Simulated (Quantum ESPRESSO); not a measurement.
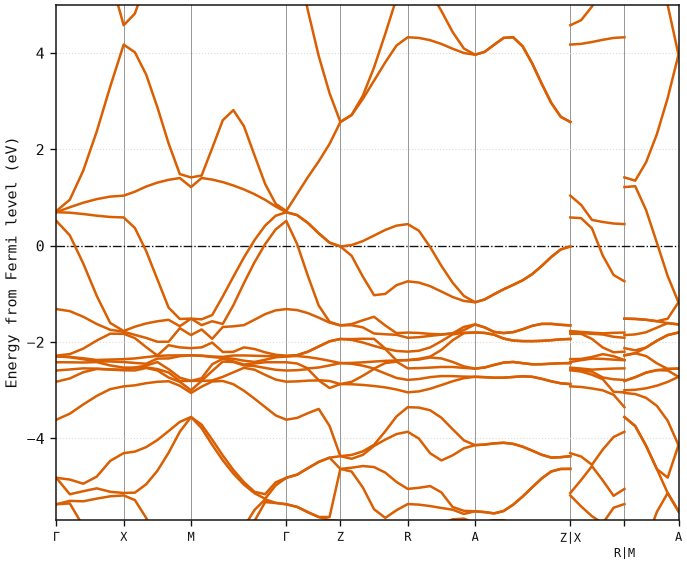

Band structure. Energies are counted from the Fermi level.

Calculation on CuO, space group P4_2/mmc (No. 131), 4 atoms in the cell; a = 3.422 Å, c = 4.260 Å (tetragonal axes).

Method: r2SCAN, SG15 PBE 1.2, no spin polarisation, no spin-orbit coupling, 6×6×4 k mesh, 1197 eV cutoff, Fermi-Dirac smearing of 0.05 eV (Quantum ESPRESSO 7.5).

### Does this material conduct, going by its bands?

A metal: 3 bands cross the Fermi level along this path.

### Which levels at M lie nearest to the Fermi level?

At M the nearest levels lie 1.52 eV below and 1.22 eV above the Fermi level.

The k mesh is coarse (spacing up to 0.37 Å⁻¹), so the values aren't converged. The potentials were made for another functional. The run has no spin polarisation, though such a crystal can be magnetic. Semilocal functionals often make such compounds metallic where correlation or magnetic order opens a gap, which also shifts bond lengths. The cell is at −7 GPa in this functional. The usual form of CuO is monoclinic. The cell was built from a pattern and not relaxed, so its bond lengths can be off. Bands are joined in order of energy, so crossings between the computed points show as kinks or gaps.

Cost: the r2SCAN band structure behind this (4 atoms in its input) took 18 min of wall time on one thread of Arm Neoverse V1. The host was shared with other jobs.
